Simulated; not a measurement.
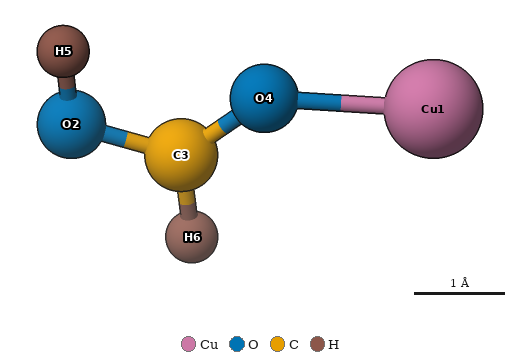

Fig. 1: The structure as given in the input (ball-and-stick view, seen at a tilt; atoms are numbered from 1 in the order of the input). Sticks mark near contacts. Bond lengths as drawn: Cu–O 1.90 Å, C–H 1.09 Å, C–O 1.23 to 1.29 Å and H–O 0.97 Å.

**CH2CuO2: a changed input and its effect**

System: CH2CuO2, charge +1.
Method of run A: RHF-CCSD(T), frozen core/def2-TZVPPD.

The geometry comes from this level: PBE0-D4/def2-TZVP. Text and figures count atoms from 1; the logs count them from 0 in places.

The input, run A:
```yaml
crystal:
  periodic: [false, false, false]
  atoms:
    - {symbol: Cu, position_ang: [0.285996, 0.108291, -2.626059]}
    - {symbol: O, position_ang: [-0.305880, 0.091668, 1.421563]}
    - {symbol: C, position_ang: [0.196368, -0.237722, 0.282962]}
    - {symbol: O, position_ang: [-0.152339, 0.268380, -0.780408]}
    - {symbol: H, position_ang: [-0.986278, 0.782357, 1.330575]}
    - {symbol: H, position_ang: [0.962133, -1.013074, 0.371368]}
basis:
  gaussian: {orbitals: "def2-TZVPPD.json"}
total_charge: 1
correlation: {method: ccsd_t}
```

Hardware: 4 CPU threads, shared host.

Output (run A):
```
Functional definition: HF
  exchange = exact_x
  correlation = 0
1378 factors; integrals over basis functions are off by at most 7.3e-4 eV
mean field evaluation 1: about -49718.0134 eV, gradient 1.2e2 eV
mean field evaluation 2: about -49718.1722 eV, gradient 1.2e2 eV
mean field evaluation 4: about -49730.9352 eV, gradient 1.5e1 eV
mean field evaluation 8: about -49731.2757 eV, gradient 9.7e-1 eV
mean field evaluation 16: about -49731.2795 eV, gradient 6.0e-6 eV
mean field -49731.27945206 eV, -1827.5908107914 hartree, gradient 6.0e-6 eV, S^2 0.000000; 0 other end points of the search recorded, 0 dependent functions left out
8 core orbitals not correlated: weight in the atoms' cores, before any rotation towards them, 1.000 or more for the frozen orbitals, at most 0.000 for the correlated occupied ones
reference -49731.27945206 eV, -1827.5908107914 hartree; 18, 18 occupied and 192, 192 virtual orbitals, 1378 factors
second order -39.24836645 eV of doubles, -0.00000000 eV of singles
cycle   1  -34.55727639 eV  change     4.7e0 eV  update   2.1e-1
cycle   2  -36.22578355 eV  change    -1.7e0 eV  update   1.3e-1
cycle   3  -36.57807769 eV  change   -3.5e-1 eV  update   3.8e-2
cycle   4  -36.58819691 eV  change   -1.0e-2 eV  update   1.9e-2
cycle   5  -36.54814860 eV  change    4.0e-2 eV  update   1.1e-2
cycle   6  -36.53897024 eV  change    9.2e-3 eV  update   6.7e-3
cycle   7  -36.55068888 eV  change   -1.2e-2 eV  update   4.8e-3
cycle   8  -36.55023357 eV  change    4.6e-4 eV  update   2.7e-3
cycle   9  -36.54873457 eV  change    1.5e-3 eV  update   1.1e-3
cycle  10  -36.55119871 eV  change   -2.5e-3 eV  update   5.4e-4
cycle  11  -36.55142329 eV  change   -2.2e-4 eV  update   2.3e-4
cycle  12  -36.55052872 eV  change    8.9e-4 eV  update   1.1e-4
cycle  13  -36.55065849 eV  change   -1.3e-4 eV  update   6.4e-5
cycle  14  -36.55073874 eV  change   -8.0e-5 eV  update   2.8e-5
cycle  15  -36.55067339 eV  change    6.5e-5 eV  update   1.4e-5
cycle  16  -36.55066030 eV  change    1.3e-5 eV  update   1.0e-5
perturbative correction -1.20000909 eV, -0.0440995205 hartree
Total energy: -49769.03012145 eV, -1828.9781223030 hartree
```

The input of run B differs as follows (lines with − go, lines with + come):
```diff
-    - {symbol: O, position_ang: [-0.305880, 0.091668, 1.421563]}
-    - {symbol: C, position_ang: [0.196368, -0.237722, 0.282962]}
-    - {symbol: O, position_ang: [-0.152339, 0.268380, -0.780408]}
-    - {symbol: H, position_ang: [-0.986278, 0.782357, 1.330575]}
-    - {symbol: H, position_ang: [0.962133, -1.013074, 0.371368]}
+    - {symbol: O, position_ang: [-0.408848, 0.052673, 2.367039]}
+    - {symbol: C, position_ang: [0.093399, -0.276717, 1.228438]}
+    - {symbol: O, position_ang: [-0.255307, 0.229386, 0.165068]}
+    - {symbol: H, position_ang: [-1.089247, 0.743362, 2.276051]}
+    - {symbol: H, position_ang: [0.859164, -1.052069, 1.316844]}
```

What does this change do to the results?

With the same method and basis, run B lies 20.9 kcal/mol higher.

Output (run B):
```
Functional definition: HF
  exchange = exact_x
  correlation = 0
1378 factors; integrals over basis functions are off by at most 1.0e-3 eV
mean field evaluation 1: about -49717.5538 eV, gradient 1.2e2 eV
mean field evaluation 2: about -49717.6874 eV, gradient 1.2e2 eV
mean field evaluation 4: about -49730.4162 eV, gradient 1.4e1 eV
mean field evaluation 8: about -49730.7051 eV, gradient 1.0e0 eV
mean field evaluation 16: about -49730.7082 eV, gradient 7.2e-6 eV
mean field -49730.70822320 eV, -1827.5698185179 hartree, gradient 7.2e-6 eV, S^2 0.000000; 0 other end points of the search recorded, 0 dependent functions left out
8 core orbitals not correlated: weight in the atoms' cores, before any rotation towards them, 1.000 or more for the frozen orbitals, at most 0.000 for the correlated occupied ones
reference -49730.70822320 eV, -1827.5698185179 hartree; 18, 18 occupied and 192, 192 virtual orbitals, 1378 factors
second order -38.83031740 eV of doubles, -0.00000000 eV of singles
cycle   1  -34.42276657 eV  change     4.4e0 eV  update   1.9e-1
cycle   2  -35.97705632 eV  change    -1.6e0 eV  update   1.1e-1
cycle   3  -36.29597338 eV  change   -3.2e-1 eV  update   2.6e-2
cycle   4  -36.28661197 eV  change    9.4e-3 eV  update   1.2e-2
cycle   5  -36.25294972 eV  change    3.4e-2 eV  update   3.9e-3
cycle   6  -36.25336353 eV  change   -4.1e-4 eV  update   2.0e-3
cycle   7  -36.25532017 eV  change   -2.0e-3 eV  update   1.3e-3
cycle   8  -36.25372180 eV  change    1.6e-3 eV  update   8.5e-4
cycle   9  -36.25348763 eV  change    2.3e-4 eV  update   5.5e-4
cycle  10  -36.25532122 eV  change   -1.8e-3 eV  update   3.1e-4
cycle  11  -36.25446012 eV  change    8.6e-4 eV  update   1.9e-4
cycle  12  -36.25392376 eV  change    5.4e-4 eV  update   1.0e-4
cycle  13  -36.25446139 eV  change   -5.4e-4 eV  update   4.3e-5
cycle  14  -36.25432998 eV  change    1.3e-4 eV  update   2.2e-5
cycle  15  -36.25430855 eV  change    2.1e-5 eV  update   8.6e-6
perturbative correction -1.16042636 eV, -0.0426448821 hartree
Total energy: -49768.12295811 eV, -1828.9447846652 hartree
```

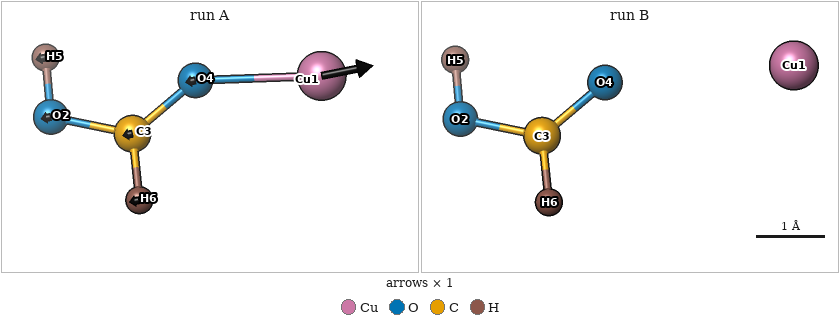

Fig. 2: The two input geometries at one scale (ball-and-stick view, seen at a tilt). The black arrows on the first give the shifts of the atoms after the best rigid fit, at true length. Cu1 moves most after the best rigid fit: 0.79 Å. Largest moves by element: Cu 0.79 Å, H 0.16 Å, C 0.16 Å, O 0.16 Å. Among the contacts that change: Cu1–O4 1.904 → 2.846 Å.

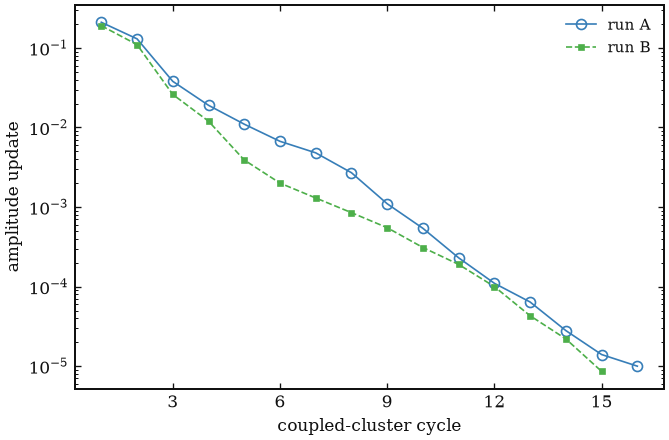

Fig. 3: Convergence of the two runs: amplitude update against the coupled-cluster cycle. Run A takes 16 cycles in all, and run B takes 15.

The two runs side by side:

```csv
quantity,run A,run B
outcome,converged,converged
total energy (hartree),−1828.978122,−1828.944785
basis functions,218,218
wall time (shared host),96 s,90 s
```
